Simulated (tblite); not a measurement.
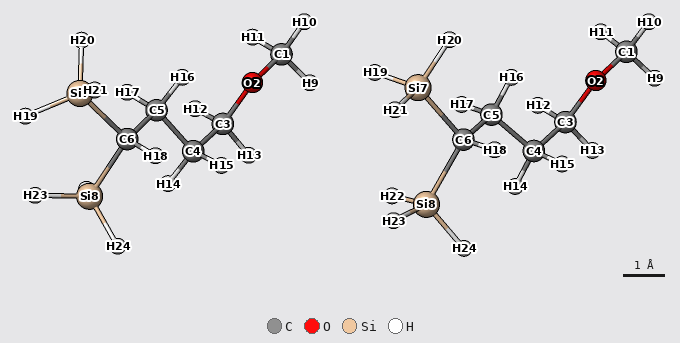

Two geometries of C5H16OSi2, drawn at one scale. One is the start of a relaxation, the other its converged end. Style: ball-and-stick. Shown from a free direction.

These are results of tblite, GFN2-xTB geometry optimisation, gas phase, not measurements. 

**Which geometry has the lower energy?**

The right one is the relaxed one. The energy falls by 0.657 eV in 245 geometry steps. The largest move after the best rigid fit is that of H19, 1.40 Å. Largest moves by element: H 1.40 Å, Si 0.38 Å, C 0.19 Å, O 0.11 Å. Some distances before and after: C6–Si8 1.861 → 1.906 Å, C5–H16 1.132 → 1.093 Å, C6–Si7 1.869 → 1.907 Å, C4–C5 1.503 → 1.527 Å. Among the angles between lasting bonds that change: C4–C5–C6 105.9° → 113.5°, C4–C5–H17 115.0° → 109.0°, C5–C6–Si8 108.0° → 113.0°. Among other motions, groups turn about C6–Si7 by about 60°, C6–Si8 by about 35°. Cost: 3.8 s on 1 thread of Arm Neoverse N1, on a shared host.
